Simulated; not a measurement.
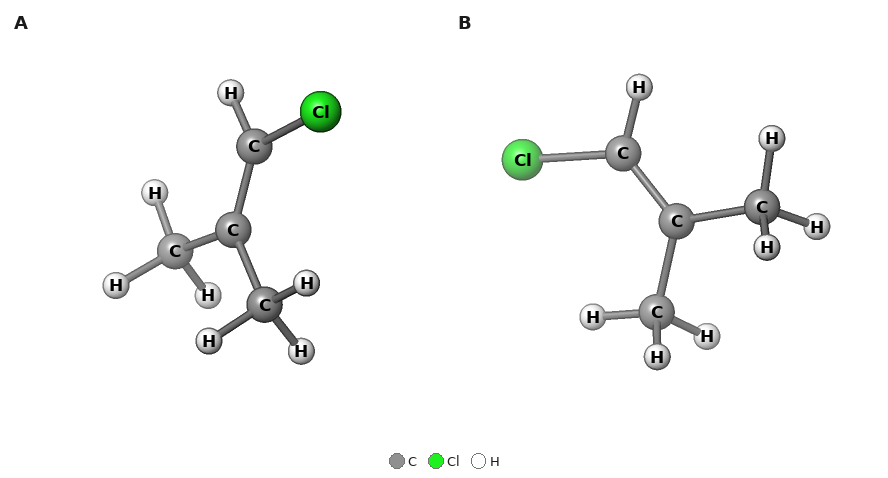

Depth is shown by fading: the farther an atom, the more it takes the colour of the background. Computed geometry: PBE-D4/def2-SVP optimisation. No frequency run is at hand to confirm it as a minimum.

**Are A and B the same structure? If not, how do they differ?**

Yes. They are the same structure, C4H7Cl (CC(C)=CCl), seen from two directions. With point group Cs it is achiral, so its mirror image would be the same too.

Run time: the run behind this (12 atoms in its input) needed 7 s (wall time) on 4 threads of Arm Neoverse V2. The host was shared with other jobs. The program was a development build.
